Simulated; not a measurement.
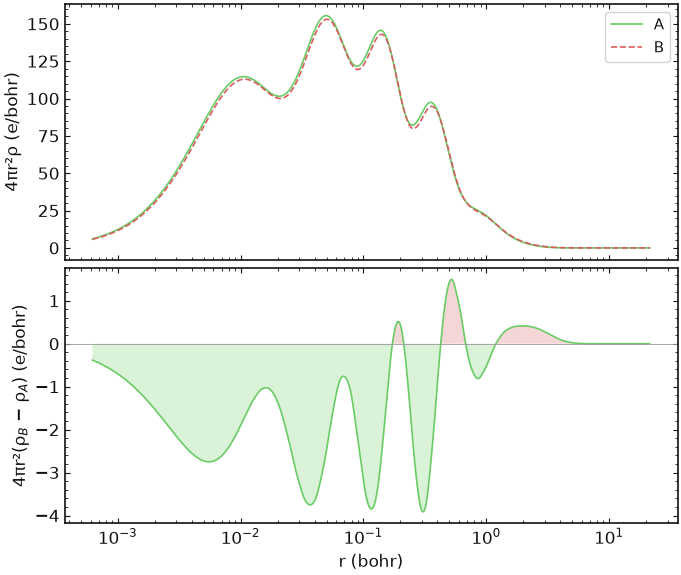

Two nuclei with the same 80 electrons, [Xe] 4f14 5d10 6s2, were computed: Pb²⁺; Tl⁺. Theory: scalar-relativistic Kohn-Sham, exchange-only LDA, spin-unpolarised, spherical densities, finite nucleus (computed with the in-house radial solver).

The plot shows both radial densities and the radial density of run B less that of run A; on the logarithmic r axis, areas aren't charges.

**Assign A and B and describe the change of the density.**

A is Pb²⁺; B is Tl⁺. B holds 1.1 electrons more than A where the difference is positive (most at r = 0.52 bohr) and 1.1 electrons fewer where it is negative (most at r = 0.30 bohr), with no net change. The larger nuclear charge draws every shell in.

Time and hardware: of two timed runs behind this, the shorter needed 4.2 s of wall time and the longer 6.3 s, on one thread (processor not recorded).
